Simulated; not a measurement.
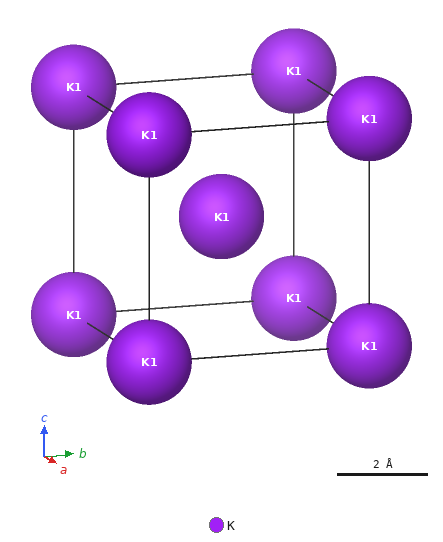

Fig. 1: The structure (spheres-only view of the cell 2 times as large as that of the calculation, set on its symmetry axes, seen slightly off an axis; atoms are numbered from 1 in the order of the input). An atom can appear more than once, as a periodic image.

## Single-point calculation of K

- system: K (Im-3m, 1 atom in the cell)
- method: DFT, PBEsol, plane waves, PAW, no spin polarisation

Figures and captions count atoms from 1; the log counts them from 0 in places.

**Input**
```yaml
crystal:
  lattice:
    - [-2.6149995918, 2.6149995918, 2.6149995918]
    - [2.6149995918, -2.6149995918, 2.6149995918]
    - [2.6149995918, 2.6149995918, -2.6149995918]
  atoms:
    - { symbol: K, position: [0.0, 0.0, 0.0] }
basis:
  ecutwfc: 420
  ecutrho_ratio: 4
kpoints:
  mp_grid: { grid: [10, 10, 10] }
hamiltonian:
  xc: pbesol
scf:
  occupations: { method: gaussian, width: 0.05 }
  algorithm: density_mixing
output:
  forces: true
  stress: true
accuracy: high
```

Run as:
```bash
dft run input.yaml --threads 4 --pin off --max-ram 9216MiB --backend cpu --events-out ev --progress --plain --runs-dir out
```

**What the program printed**
```
Engine: dft, aarch64-unknown-linux-gnu
Pseudopotentials: kind: paw
Pseudopotential: K, paw, valence charge 9, recommended cutoff 420 eV (normal), K.paw
Functional definition: PBEsol
  exchange = pbesol_x
  correlation = pbesol_c
Crystal: 1 atoms, lattice volume = 71.528 Å³
Basis set: ecut = 420 eV, 1433 PW (Γ), exchange–correlation on 72×72×72 points (8 copies of the dense FFT grid, shifted against one another)
Bands: 9, of which v1, the nominal top of the filled ones, is band 5 counted from 1 (4 counted from 0)
Symmetry: 48 space group operations
Space group: Im-3m (ITA 229), of the structure as read, at distance tolerance 4.2e-5 Å
k-points: 47 of 1000
Non-local potential: K, projectors of the file, l = 0: 3, l = 1: 2, l = 2: 2
PAW form: soft (Blöchl's): semilocal exchange-correlation on the pseudo side does not see the compensation charge
PAW frozen core: K, regenerated for the run's functional, and the local potential with it (the file was generated under x = pbe(κ = 0.804, μ = 0.2195149727645171), c = pbe(β = 0.06672455060314922))
PAW one-centre angular grid: K, 110 points (default); XC on 64 Gauss nodes
Initial density: superposition of atomic densities (neutral atoms: chi_scale 0, normalization atom), corrected by the library's trained network
Initial wavefunctions: pseudopotential atomic-orbital guess
Functional: x = pbesol(κ = 0.804, μ = 0.12345679012345678), c = pbesol(β = 0.046)
SCF iter   1: F=—  HF=-1516.025542 eV  |F-HF|=—  |Δ(HF+E_count)|=         —  Δρ=1.22e-3  dr2=5.82e-4  ethr=1.77e-3  ⟨swp⟩=5.4  Hψ=3136  notcnv=0
preconditioner: auto → none  [insulator: Δε(μ)=0.096 eV  Ē_g=4.083 eV  σ=0.050 eV  W_gap=0.54  n_scr=12 (ndim 8)  ℏωp=4.4 eV  f_vac=0.000  D(μ)=1.62/eV (n_scr^D=12)  ε∞_Penn≈2.2]
SCF iter   2: F=—  HF=-1516.025134 eV  |F-HF|=—  |Δ(HF+E_count)|=   4.08e-4  Δρ=4.57e-4  dr2=3.27e-5  ethr=6.47e-6  ⟨swp⟩=2.1  Hψ=996  notcnv=0
SCF iter   3: F=—  HF=-1516.025156 eV  |F-HF|=—  |Δ(HF+E_count)|=   2.25e-5  Δρ=2.02e-4  dr2=6.55e-6  ethr=3.64e-7  ⟨swp⟩=1.6  Hψ=441  notcnv=0
iter 4 did not close the SCF: its close was put off for the readings that it lacked (scf_convergence_deferred on its scf_iter line)
SCF iter   4: F=-1516.025163 eV  HF=-1516.025163 eV  |F-HF|=2.36e-9  |Δ(HF+E_count)|=   7.02e-6  Δρ=6.95e-6  dr2=1.98e-8  ethr=7.28e-8  ⟨swp⟩=2.0  Hψ=496  notcnv=0
iter 5 did not close the SCF: its close was put off for the readings that it lacked (scf_convergence_deferred on its scf_iter line)
SCF iter   5: F=-1516.025163 eV  HF=-1516.025163 eV  |F-HF|=1.16e-10  |Δ(HF+E_count)|=   6.46e-9  Δρ=4.27e-7  dr2=9.88e-11  ethr=2.20e-10  ⟨swp⟩=2.0  Hψ=614  notcnv=0
SCF iter   6: F=-1516.025163 eV  HF=-1516.025163 eV  |F-HF|=7.28e-12  |Δ(HF+E_count)|=  1.53e-10  Δρ=1.19e-7  dr2=9.22e-12  ethr=1.10e-12  ⟨swp⟩=1.0  Hψ=1208  notcnv=0
SCF 1 converged in 6 iterations: F = -1516.025163 eV  dr2 = 9.22e-12
  Residual-converged pass: ⟨swp⟩=3.5  Hψ=1120  notcnv=0  max |occ|·‖R‖ = 6.8e-9 eV (tolerance 1.0e-8 eV)  dr2=9.28e-12  dr2_onsite=7.71e-13  max |Δocc| = 1.5e-13
  greatest PAW one-centre occupation: 0.987 electrons in one spin orbital (limit 2), on the K atom at site 0 (counted from 0), in its partial waves of l = 0
```

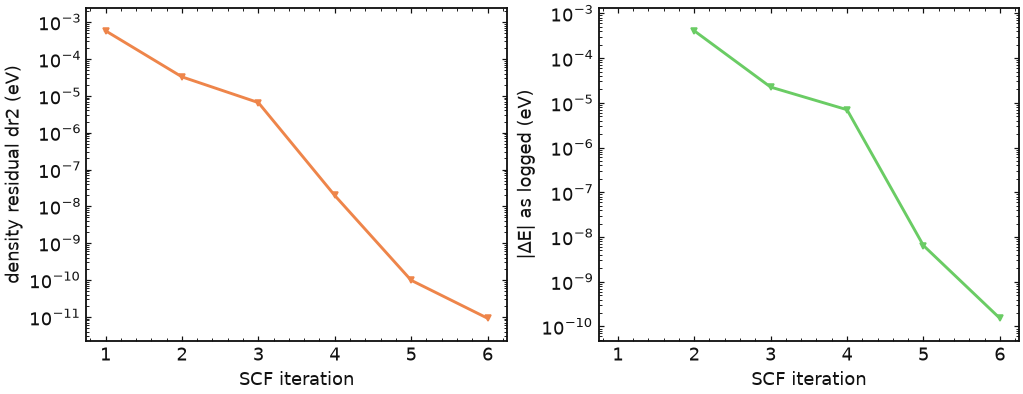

Fig. 2: Convergence of the self-consistent field: density residual dr2 and size of the energy change against the SCF iteration. The residual falls at every step.

```
SCF converged after 6 iterations
Free energy (F): -1516.025163 eV
Harris-Foulkes:  -1516.025163 eV  (|F-HF|=7.28e-12)
Internal energy: -1516.023136 eV  (E = F + TS)
E sigma→0 (E₀):  -1516.024150 eV
Entropy (-TS):   -0.002027 eV (-2.027 meV/atom)
Fermi energy:    1.818417 eV
--- Per-component energies (eV) ---
  E_band       = -141.444823
  E_kinetic    = 251.948730
  E_local      = -748.488532  (includes V_loc(G=0)·N_el)
  E_nonlocal   = 13.819316
  E_hartree    = 266.185739
  E_xc         = -131.980911
  E_vxc        = -161.680195  (∫ρ·V_xc dr)
  E_paw        = -761.812487  (= ΣΔE_a)
  E_vpaw       = -29.415532  (= ΣTr[D̂ρ^β])
  E_aug_tail   = -0.000003  (compensation charges beyond the density's cutoff)
  E_ewald      = -405.802873
  E_core_change = 0.107885  (= ΣΔE_core)
  E_smearing   = -0.002027  (= −TS)
  E_closure    = -0.000000  (closes the sum)
  Σ components = -1516.025163   (vs F -1516.025163, Δ=0.00e0)
--- Forces (eV/Å), atoms counted from 1 ---
  atom   1  K      0.00000000    -0.00000000     0.00000000
  max |Σ_I F_I| component: 1.26e-32 eV/Å
--- Stress (GPa, compression-positive) ---
       -0.027714      -0.000000      -0.000000
       -0.000000      -0.027714      -0.000000
       -0.000000       0.000000      -0.027714
  P = ⅓ Tr σ = -0.0277 GPa (-0.277 kbar)
```

**Key numbers**

```tsv
quantity	value
outcome	converged
space group (tolerance 0.01 Å)	Im-3m (229)
electrons treated	9
free energy	−1516.0252 eV
Fermi energy	1.818 eV
pressure	−0.03 GPa
largest force (length of the vector)	under 0.001 eV/Å
hardware	4 threads of Arm Neoverse V1, 24 GiB of memory available, shared host
wall time	0.7 s (CPU time 2.1 s)
peak memory	0.32 GiB
```

**Remarks**

Settings chosen away from the usual ones: scf.algorithm = "density_mixing", accuracy = "high".
